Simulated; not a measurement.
CH3BOSn

Input file:

```
crystal:
  periodic: [false, false, false]
  atoms:
    - {symbol: C, position_ang: [0.897775, 0.201929, -0.182558]}
    - {symbol: B, position_ang: [2.379897, -0.095504, -0.132492]}
    - {symbol: O, position_ang: [3.545378, -0.408190, 0.018966]}
    - {symbol: Sn, position_ang: [0.143533, -0.642122, 1.766143]}
    - {symbol: H, position_ang: [0.716300, 1.288546, -0.203832]}
    - {symbol: H, position_ang: [0.409841, -0.293216, -1.035371]}
    - {symbol: H, position_ang: [0.840960, 0.744768, 2.640415]}
basis:
  gaussian: {orbitals: def2-TZVPD}
hamiltonian: {xc: {name: PBE0}}
output: {forces: true, orbitals: {seedname: orbitals}}
```

Launched as:

```sh
dft run input.yaml --threads 2 --pin off --max-ram 4350MiB --events-out events.jsonl --progress --plain --runs-dir runs
```

Geometry: r2SCAN-D4/def2-SVP; core potentials replace the inner electrons of Sn.

All numbers below come from isolated molecule in a Gaussian basis; Kohn-Sham density functional theory, functional PBE0.

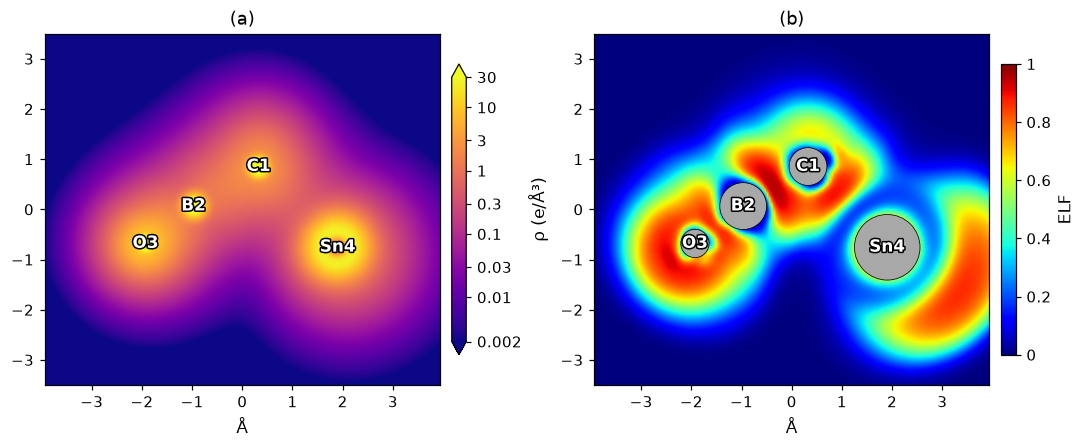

Figure 1. (a) electron density; (b) ELF on the plane of atoms B2, C1 and Sn4. Grey discs cover the atomic cores in the ELF map.

Question: Read the bonding off the picture.

Answer: Atoms in the plane: C, B, O and Sn. B–O (1.22 Å): ρ is about 3 e/Å³ halfway; the ELF peaks at about 0.85 between the atoms; a polar covalent bond. C–B (1.51 Å): ρ at the midpoint is about 1.5 e/Å³; the ELF peaks at about 0.95 between the atoms; localised, covalent bonding. C–Sn (2.25 Å): the density is about 0.57 e/Å³ at the midpoint; the ELF peaks at about 0.90 in the valence shell of C, 0.7 Å from its nucleus, and drops to about 0.20 between the two atoms. The ELF also peaks beside O3, away from the bonds: lone-pair regions.

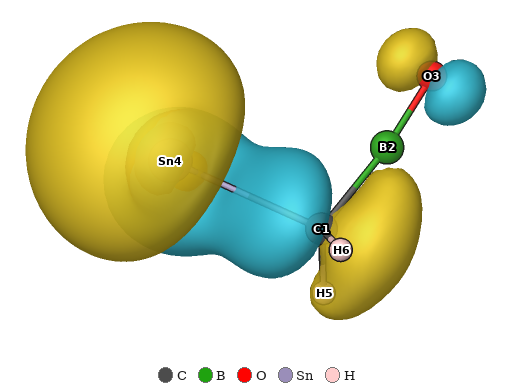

Figure 2. The HOMO at ±0.1 Å⁻³ᐟ² (yellow and cyan are the two phases), seen at an oblique angle.

Question: What is the character of this orbital?

Answer: By Hirshfeld shares it lies mainly on Sn4 (about 65 %), H7 (about 15 %) and C1 (about 15 %). Its energy is −7.01 eV.

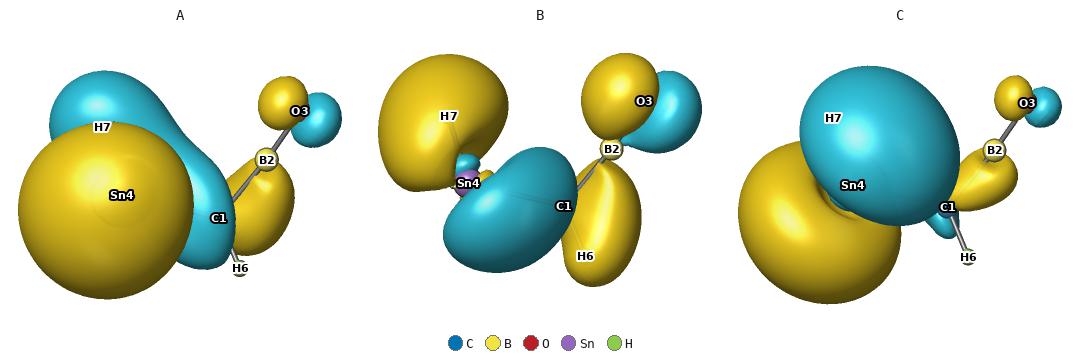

Figure 3. Three frontier orbitals at ±0.08 Å⁻³ᐟ² (yellow and cyan are the two phases), in no order.

Question: Order the three orbitals by energy and name them.

Answer: B is the HOMO−1 (−8.35 eV). Its weight (Hirshfeld) is mainly on Sn4 (about 30 %), C1 (about 25 %), H7 (about 20 %) and O3 (about 15 %). A is the HOMO (−7.01 eV). By Hirshfeld shares it lies mainly on Sn4 (about 65 %), H7 (about 15 %) and C1 (about 15 %). C is the LUMO (−3.21 eV). It lies mainly on Sn4 (about 85 %).

Question: What is the HOMO–LUMO gap?

Answer: 3.80 eV between the orbital energies.

The run behind this (7 atoms in its input) took 5.7 s (wall time) on 2 threads of Arm Neoverse V1. The host was shared, and the program was a development build.
